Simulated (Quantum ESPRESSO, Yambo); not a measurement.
# A GW chain in Yambo: MoS2 (2H monolayer), part 2 of 3

Aim: the G0W0 gap of MoS2 (2H monolayer) on PBE, step by step.

Quantum ESPRESSO 7.5 and Yambo 5.3.0; PBE and many-body steps on it, plane waves. Known limits of the many-body steps: not at the basis limit; no spin-orbit coupling.

So far. Step 3 (Ground state): The gap is indirect, with the least direct gap 0.018 eV higher.

## Step 4: Bands along the symmetry lines

Level of this step: DFT, PBE, plane waves, norm-conserving pseudopotentials (Quantum ESPRESSO).

The cheap functional maps the bands first; the places of the edges decide which points the dearer methods must see.

Input file pw.in:

```
&control
  calculation = 'bands'
  prefix = 'x'
  outdir = 'o'
  pseudo_dir = 'pseudo'
/
&system
  ibrav = 0
  nat = 3
  ntyp = 2
  ecutwfc = 72.0
  nbnd = 19
  force_symmorphic = .true.
/
&electrons
  conv_thr = 1e-9
  electron_maxstep = 80
  diago_full_acc = .true.
  diago_thr_init = 5e-6
/
ATOMIC_SPECIES
  Mo 95.95 Mo.upf
  S 32.06 S.upf
CELL_PARAMETERS angstrom
  3.1851871550 -0.0000000002 0.0000000000
  -1.5925935773 2.7584529921 0.0000000000
  0.0000000000 0.0000000000 16.0000000000
ATOMIC_POSITIONS crystal
  Mo 0.3333333333 0.6666666667 0.5000000000
  S 0.6666666667 0.3333333333 0.5976878830
  S 0.6666666667 0.3333333333 0.4023121170
K_POINTS crystal
  25
  0.00000000 0.00000000 0.00000000 1
  0.06250000 0.00000000 0.00000000 1
  0.12500000 0.00000000 0.00000000 1
  0.18750000 0.00000000 0.00000000 1
  0.25000000 0.00000000 0.00000000 1
  0.31250000 0.00000000 0.00000000 1
  0.37500000 0.00000000 0.00000000 1
  0.43750000 0.00000000 0.00000000 1
  0.50000000 0.00000000 0.00000000 1
  0.47916667 0.04166667 0.00000000 1
  0.45833333 0.08333333 0.00000000 1
  0.43750000 0.12500000 0.00000000 1
  0.41666666 0.16666666 0.00000000 1
  0.39583333 0.20833333 0.00000000 1
  0.37500000 0.25000000 0.00000000 1
  0.35416666 0.29166666 0.00000000 1
  0.33333333 0.33333333 0.00000000 1
  0.29166666 0.29166666 0.00000000 1
  0.25000000 0.25000000 0.00000000 1
  0.20833333 0.20833333 0.00000000 1
  0.16666666 0.16666666 0.00000000 1
  0.12500000 0.12500000 0.00000000 1
  0.08333333 0.08333333 0.00000000 1
  0.04166667 0.04166667 0.00000000 1
  0.00000000 0.00000000 0.00000000 1
```

The run is started by

```
OMP_NUM_THREADS=1 mpirun -n 16 pw.x -nk 16 -in pw.in > pw.out
```

Log:

```text
[banner, memory and clock lines left out]
Program PWSCF v.7.5 starts

     Atomic positions and unit cell read from directory:
     o/x.save/

     Message from routine setup:
     using ibrav=0 with symmetry is DISCOURAGED, use correct ibrav instead

     G-vector sticks info

     bravais-lattice index     =            0
     lattice parameter (alat)  =       6.0191  a.u.
     unit-cell volume          =     948.6743 (a.u.)^3
     number of atoms/cell      =            3
     number of atomic types    =            2
     number of electrons       =        26.00
     number of Kohn-Sham states=           19
     kinetic-energy cutoff     =      72.0000  Ry
     charge density cutoff     =     288.0000  Ry
     Exchange-correlation= PBE
                           (   1   4   3   4   0   0   0)

     celldm(1)=   6.019131  celldm(2)=   0.000000  celldm(3)=   0.000000
     celldm(4)=   0.000000  celldm(5)=   0.000000  celldm(6)=   0.000000

     crystal axes: (cart. coord. in units of alat)
               a(1) = (   1.000000  -0.000000   0.000000 )
               a(2) = (  -0.500000   0.866025   0.000000 )
               a(3) = (   0.000000   0.000000   5.023253 )

     reciprocal axes: (cart. coord. in units 2 pi/alat)
               b(1) = (  1.000000  0.577350 -0.000000 )
               b(2) = (  0.000000  1.154701 -0.000000 )
               b(3) = ( -0.000000 -0.000000  0.199074 )
     Pseudo is Norm-conserving + core correction, Zval = 14.0
     Generated using ONCVPSP code by D. R. Hamann
     Using radial grid of 1640 points,  6 beta functions with:
     Pseudo is Norm-conserving + core correction, Zval =  6.0
     Generated using ONCVPSP code by D. R. Hamann
     Using radial grid of 1146 points,  6 beta functions with:
     Mo               14.00    95.95000     Mo( 1.00)
     S                 6.00    32.06000     S ( 1.00)

     12 Sym. Ops. (no inversion) found

   Cartesian axes

     site n.     atom                  positions (alat units)
         1        Mo     tau(   1) = (  -0.0000000   0.5773503   2.5116264  )
         2        S      tau(   2) = (   0.5000000   0.2886751   3.0023373  )
         3        S      tau(   3) = (   0.5000000   0.2886751   2.0209154  )

     number of k points=    25
                       cart. coord. in units 2pi/alat
        k(    1) = (   0.0000000   0.0000000   0.0000000), wk =   0.0800000
        k(    2) = (   0.0625000   0.0360844   0.0000000), wk =   0.0800000
        k(    3) = (   0.1250000   0.0721688   0.0000000), wk =   0.0800000
[...]
[... 13 further rows ...]
        k(   24) = (   0.0416667   0.0721688   0.0000000), wk =   0.0800000
        k(   25) = (   0.0000000   0.0000000   0.0000000), wk =   0.0800000

     Dense  grid:    78259 G-vectors     FFT dimensions: (  36,  36, 180)

     The potential is recalculated from file :
     o/x.save/charge-density

     Starting wfcs are   18 randomized atomic wfcs +    1 random wfcs

     Band Structure Calculation

     End of band structure calculation

          k = 0.0000 0.0000 0.0000 (  9735 PWs)   bands (ev):

   -60.6250 -34.7610 -34.5547 -34.5547 -13.8098 -12.5097  -5.3277  -2.3418
    -2.3418  -1.4986  -1.2395  -1.2395   0.2653   3.0177   3.0177   3.2627
     3.2627   5.6114   6.0381

          k = 0.0625 0.0361 0.0000 (  9744 PWs)   bands (ev):

   -60.6236 -34.7582 -34.5691 -34.5580 -13.7522 -12.4859  -5.2611  -2.4737
[...]
3.1963   5.7183   6.1137

          k = 0.1250 0.0722 0.0000 (  9746 PWs)   bands (ev):

[...]
3.3858   5.9766   6.3355

[...]
k = 0.0417 0.0722 0.0000 (  9735 PWs)   bands (ev):

[...]
3.1734   5.7506   6.1387

          k = 0.0000 0.0000 0.0000 (  9735 PWs)   bands (ev):

   -60.6250 -34.7610 -34.5547 -34.5547 -13.8098 -12.5097  -5.3277  -2.3418
    -2.3418  -1.4986  -1.2395  -1.2395   0.2653   3.0177   3.0177   3.2627
     3.2627   5.6114   6.0381

     XML data file, pseudopotentials, collected wavefunctions
```

The job ended after 4.5 s (16 MPI ranks of AMD EPYC 7R43, shared host; peak memory 1.4 GiB; 66 s of CPU time).

Numbers from this step:

- gap: 1.657 eV
- k of the valence top: 0, 0, 0
- k of the conduction bottom: 0.3333, 0.3333, 0
- least direct gap: 1.676 eV

The gap is 1.657 eV, as in the run before at this level.

Electronic bands along the path, in eV, zero at the top of the highest filled band:

```tsv
point	band 10	band 11	band 12	band 13	band 14	band 15	band 16	band 17
Γ	-1.76	-1.50	-1.50	0.00	2.75	2.75	3.00	3.00
M	-3.16	-1.86	-0.98	-0.63	2.23	2.74	3.86	4.29
K	-3.55	-2.86	-2.15	-0.02	1.66	3.06	3.53	4.84
Γ	-1.76	-1.50	-1.50	0.00	2.75	2.75	3.00	3.00
```

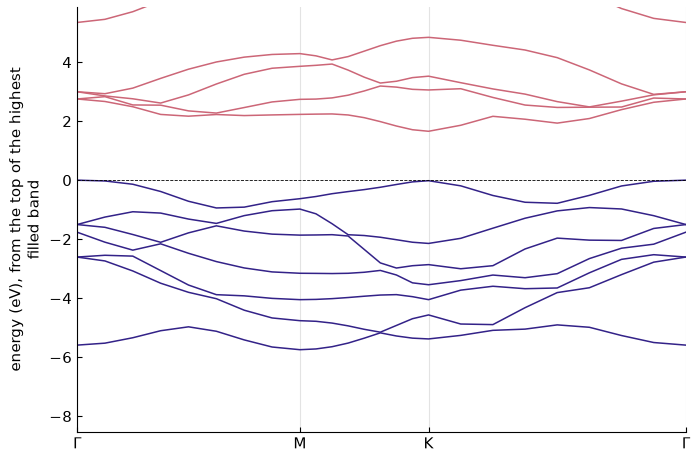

Electronic bands along the path; lines of filled and empty bands in two colours.

## Step 5: Empty states on the mesh, 9×9×1 mesh, 109 bands

The sums over transitions need many empty states on a uniform mesh; this step solves for them.

Input file pw.in:

```
&control
  calculation = 'nscf'
  prefix = 'x'
  outdir = 'o'
  pseudo_dir = 'pseudo'
/
&system
  ibrav = 0
  nat = 3
  ntyp = 2
  ecutwfc = 72.0
  nbnd = 109
  force_symmorphic = .true.
/
&electrons
  conv_thr = 1e-9
  electron_maxstep = 80
  diago_full_acc = .true.
  diago_thr_init = 5e-6
/
ATOMIC_SPECIES
  Mo 95.95 Mo.upf
  S 32.06 S.upf
CELL_PARAMETERS angstrom
  3.1851871550 -0.0000000002 0.0000000000
  -1.5925935773 2.7584529921 0.0000000000
  0.0000000000 0.0000000000 16.0000000000
ATOMIC_POSITIONS crystal
  Mo 0.3333333333 0.6666666667 0.5000000000
  S 0.6666666667 0.3333333333 0.5976878830
  S 0.6666666667 0.3333333333 0.4023121170
K_POINTS automatic
  9 9 1 0 0 0
```

The run is started by

```
OMP_NUM_THREADS=1 mpirun -n 16 pw.x -nk 4 -in pw.in > pw.out
```

Log:

```text
[banner, memory and clock lines left out]
Program PWSCF v.7.5 starts

     Atomic positions and unit cell read from directory:
     o/x.save/

     Message from routine setup:
     using ibrav=0 with symmetry is DISCOURAGED, use correct ibrav instead

     bravais-lattice index     =            0
     lattice parameter (alat)  =       6.0191  a.u.
     unit-cell volume          =     948.6743 (a.u.)^3
     number of atoms/cell      =            3
     number of atomic types    =            2
     number of electrons       =        26.00
     number of Kohn-Sham states=          109
     kinetic-energy cutoff     =      72.0000  Ry
     charge density cutoff     =     288.0000  Ry
     Exchange-correlation= PBE
                           (   1   4   3   4   0   0   0)

     celldm(1)=   6.019131  celldm(2)=   0.000000  celldm(3)=   0.000000
     celldm(4)=   0.000000  celldm(5)=   0.000000  celldm(6)=   0.000000

     crystal axes: (cart. coord. in units of alat)
               a(1) = (   1.000000  -0.000000   0.000000 )
               a(2) = (  -0.500000   0.866025   0.000000 )
               a(3) = (   0.000000   0.000000   5.023253 )

     reciprocal axes: (cart. coord. in units 2 pi/alat)
               b(1) = (  1.000000  0.577350 -0.000000 )
               b(2) = (  0.000000  1.154701 -0.000000 )
               b(3) = ( -0.000000 -0.000000  0.199074 )
     Pseudo is Norm-conserving + core correction, Zval = 14.0
     Generated using ONCVPSP code by D. R. Hamann
     Using radial grid of 1640 points,  6 beta functions with:
     Pseudo is Norm-conserving + core correction, Zval =  6.0
     Generated using ONCVPSP code by D. R. Hamann
     Using radial grid of 1146 points,  6 beta functions with:
     Mo               14.00    95.95000     Mo( 1.00)
     S                 6.00    32.06000     S ( 1.00)

     12 Sym. Ops. (no inversion) found

   Cartesian axes

     site n.     atom                  positions (alat units)
         1        Mo     tau(   1) = (  -0.0000000   0.5773503   2.5116264  )
         2        S      tau(   2) = (   0.5000000   0.2886751   3.0023373  )
         3        S      tau(   3) = (   0.5000000   0.2886751   2.0209154  )

     number of k points=    12
                       cart. coord. in units 2pi/alat
        k(    1) = (   0.0000000   0.0000000   0.0000000), wk =   0.0246914
        k(    2) = (   0.0000000   0.1283001   0.0000000), wk =   0.1481481
        k(    3) = (   0.0000000   0.2566001   0.0000000), wk =   0.1481481
[...]
k(   11) = (   0.2222222   0.5132002   0.0000000), wk =   0.2962963
        k(   12) = (   0.3333333   0.5773503   0.0000000), wk =   0.0493827

     Dense  grid:    78259 G-vectors     FFT dimensions: (  36,  36, 180)

     The potential is recalculated from file :
     o/x.save/charge-density

     Starting wfcs are   18 randomized atomic wfcs +   91 random wfcs

     Band Structure Calculation

     End of band structure calculation

          k = 0.0000 0.0000 0.0000 (  9735 PWs)   bands (ev):

   -60.6250 -34.7610 -34.5547 -34.5547 -13.8098 -12.5097  -5.3277  -2.3418
    -2.3418  -1.4986  -1.2395  -1.2395   0.2653   3.0177   3.0177   3.2627
     3.2627   5.6114   6.0380   6.4922   7.3931   9.1858   9.2855  10.7982
[...]
40.7859  41.7424  42.7412  42.7412  43.1104

          k = 0.0000 0.1283 0.0000 (  9744 PWs)   bands (ev):

[...]
41.3103  41.5390  42.0253  42.5987  42.9453

          k = 0.0000 0.2566 0.0000 (  9774 PWs)   bands (ev):

[...]
36.1719  37.0062  37.1908  37.3829  37.7383  37.8584  38.4142  38.8268
    39.1122  39.3451  39.5891  40.1536  41.0150  41.0599  41.2651  42.0525
    42.5084  42.6512  43.0476  43.3893  43.4279

          k = 0.0000 0.3849 0.0000 (  9806 PWs)   bands (ev):

     [... further k-points ...]

     highest occupied, lowest unoccupied level (ev):     0.2653    1.9226

     XML data file, pseudopotentials, collected wavefunctions
```

Elapsed: 10 s, on 16 MPI ranks; peak memory 1.2 GiB.

Numbers from this step:

| Quantity | Value |
| --- | --- |
| gap | 1.657 eV |
| k of the valence top | 0, 0, 0 |
| k of the conduction bottom | 0.3333, 0.3333, 0 |
| least direct gap | 1.676 eV |
| k points computed | 12 |
| lowest point of the top converged band, above the valence top | 42.68 eV |

On this mesh the gap is 1.657 eV.

## Step 6: Conversion and set-up

This step: Yambo 5.3.0; conversion and set-up on PBE, plane waves, norm-conserving pseudopotentials.

The states are converted to the many-body program's format and the q mesh is built.

The run is started by

```
(cd o/x.save; p2y > p2y.log; mv SAVE ../..); yambo > setup.log
```

Log:

```text
 Yambo, version 5.3.0

 [02] CORE Variables Setup
 =========================

  [02.01] Unit cells
  ==================

  Cell kind             :  HCP
  Atoms in the cell     :  Mo  S
  number of Mo atoms    :  1
  number of S  atoms    :  2

  List of atomic masses
  Mass of Mo    :  95.95000
  Mass of S     :  32.06000

  List of atomic coordinates    : [cc]
  Mo1       : -0.48993E-10   3.4751       15.118      order 1
  S1       :   3.00957   1.73757  18.07146  order 2
  S2       :   3.00957   1.73757  12.16416  order 3

  Alat factors          :   6.01913   5.21272  30.23562 [a.u.]
  Direct lattice volume :  948.6743 [a.u.]
  Direct lattice vectors:  A[ 1 ]  A[ 2 ]  A[ 3 ]
   A[ 1 ]:   1.0000     -0.72504E-10   0.0000      [iru]
    6.0191     -0.37795E-09   0.0000      [cc]
   A[ 2 ]: -0.500000  1.000000  0.000000  [iru]
  -3.009566  5.212721  0.000000  [cc]
   A[ 3 ]:  0.000000  0.000000  1.000000  [iru]
    0.00000   0.00000  30.23562  [cc]

  Recip. lattice volume :  0.261470 [a.u.]
  Recip. lattice vectors:  B[ 1 ]  B[ 2 ]  B[ 3 ]
   B[ 1 ]:  1.000000  0.500000  0.000000  [iku]
   1.043869  0.602678 -0.000000  [cc]
   B[ 2 ]:  0.72504E-10   1.0000       0.0000      [iku]
   0.75685E-10   1.2054      -0.0000      [cc]
   B[ 3 ]:  0.000000  0.000000  1.000000  [iku]
  -0.000000 -0.000000  0.207807  [cc]

  [02.02] Symmetries
  ==================

  Inversion symmetry    : yes
  Spatial inversion     : no
  Inversion index       :  13
  K-space Time-reversal : yes
  Magnetic symmetries   : no
  Time-reversal derived K-space symmetries:  13  24
  Group table correct   : yes
  Symmetries units      :  [cc]

   [S  1]:   1.0000      0.31434E-26   0.0000     -0.21911E-16   1.0000       0.0000       0.0000       0.0000       1.0000
   [S  2]:  -1.0000      0.12558E-09   0.0000      0.14501E-09   1.0000       0.0000       0.0000       0.0000      -1.0000
   [S  3]: -0.500000  0.866025  0.000000 -0.866025 -0.500000  0.000000  0.000000  0.000000  1.000000
[...]
[S  9]: -0.500000 -0.866025  0.000000  0.866025 -0.500000  0.000000  0.000000  0.000000 -1.000000
   [S 10]: -0.500000  0.866025  0.000000 -0.866025 -0.500000  0.000000  0.000000  0.000000 -1.000000
     [... 12 further rows ...]
   [S*23]: -0.500000 -0.866025 -0.000000 -0.866025  0.500000 -0.000000 -0.000000 -0.000000 -1.000000
   [S*24]: -0.500000  0.866025 -0.000000  0.866025  0.500000 -0.000000 -0.000000 -0.000000 -1.000000

  [02.03] Reciprocal space
  ========================

  nG shells         :   3782
  nG charge         :   78259
  nG WFs            :  12091
  nC WFs            :   9816
  G-vecs. in first 80 shells:  [ Number ]
    1   3   5   7   9  11  17  29  31
    43   55   57   69   81   83   95   97  109
   121  123  129  141  153  165  177  189  191
[...]
767   779   791   803   815   839   851   863
  ...
  Shell energy in first 80 shells:  [ mHa ]
[...]
WF components:   9744
  K [ 3]         [rlu]: -0.41704E-26  0.22222       0.0000
         WF components:   9774
[...]
K [ 8]         [rlu]:  0.111111  0.333333  0.000000
[...]
K [ 9]         [rlu]:  0.111111  0.444444  0.000000
[...]
K [10]         [rlu]:  0.222222  0.222222  0.000000
[...]
K [11]         [rlu]:  0.222222  0.333333  0.000000
         WF components:   9789
  K [12]         [rlu]:  0.333333  0.333333  0.000000
         WF components:   9804

  [02.05] Energies & Occupations
  ==============================

  [X] === General ===
  [X] Electronic Temperature                        :  0.000000  0.000000 [eV K]
  [X] Bosonic    Temperature                        :  0.000000  0.000000 [eV K]
  [X] Finite Temperature mode                       : no
  [X] El. density                                   :  0.18495E+24 [cm-3]
  [X] Fermi Level                                   :  0.265295 [eV]

  [X] === Gaps and Widths ===
  [X] Conduction Band Min                           :  1.657322 [eV]
  [X] Valence Band Max                              :  0.000000 [eV]
  [X] Filled Bands                                  :  13
  [X] Empty Bands                                   :   14  109
  [X] Direct Gap                                    :  1.675646 [eV]
  [X] Direct Gap localized at k                     :  12
  [X] Indirect Gap                                  :  1.657322 [eV]
  [X] Indirect Gap between kpts                     :   1  12
  [X] Last valence band width                       :  0.962499 [eV]
  [X] 1st conduction band width                     :  1.095037 [eV]

  E @ K [ 1]:  [eV]
  -60.89029 -35.02629 -34.82001 -34.82001 -14.07505 -12.77495  -5.59297  -2.60713
[...]
occ @ K [ 1]
[...]
E @ K [ 2]:  [eV]
[...]
occ @ K [ 2]
[...]
E @ K [ 3]:  [eV]
[...]
occ @ K [ 3]
[...]
E @ K [ 8]:  [eV]
[...]
occ @ K [ 8]
[...]
E @ K [ 9]:  [eV]
[...]
occ @ K [ 9]
[...]
E @ K [10]:  [eV]
[...]
occ @ K [10]
[...]
E @ K [11]:  [eV]
[...]
occ @ K [11]
[...]
E @ K [12]:  [eV]
[...]
occ @ K [12]
[...]
0.000000  0.000000  0.000000  0.000000  0.000000  0.000000  0.000000  0.000000
   0.000000  0.000000  0.000000  0.000000  0.000000  0.000000  0.000000  0.000000

 [03] Transferred momenta grid and indexing
 ==========================================

 IBZ Q-points                                      :  12
 BZ  Q-points                                      :   81

 K/Q-points units:
 rlu = crystal or reduced units; cc = cartesian coordinates; iku = interal k-units

 Q [ 1]         [rlu]:  0.000000  0.000000  0.000000
 Q [ 2]         [rlu]: -0.28112E-17  0.11111       0.0000
 Q [ 3]         [rlu]: -0.56224E-17  0.22222       0.0000
[...]
Q [ 8]         [rlu]:  0.111111  0.333333  0.000000
 Q [ 9]         [rlu]:  0.111111  0.444444  0.000000
 Q [10]         [rlu]:  0.222222  0.222222  0.000000
 Q [11]         [rlu]:  0.222222  0.333333  0.000000
 Q [12]         [rlu]:  0.333333  0.333333  0.000000

  [03.01] X indexes
  =================

   [03.01.01] Sigma indexes
   ========================

 [06] Game Over & Game summary
```

[end of part 2 of 3]

[Paths, hosts, dates, memory and timing lines, banners, echoed tables and standing remarks are left out of the program output.]

[Logs are printed without paths, hosts, clocks, repeated set-up lines and the standing remarks that a program may print on its own settings, such as how far it seeks lower states.]

[Runs of the session that timed out or met a known fault of the program may be left out.]

[Hosts, paths, dates, database ids (printed as entryN), source tags and the programs' standing remarks are cut or masked in the printed files.]
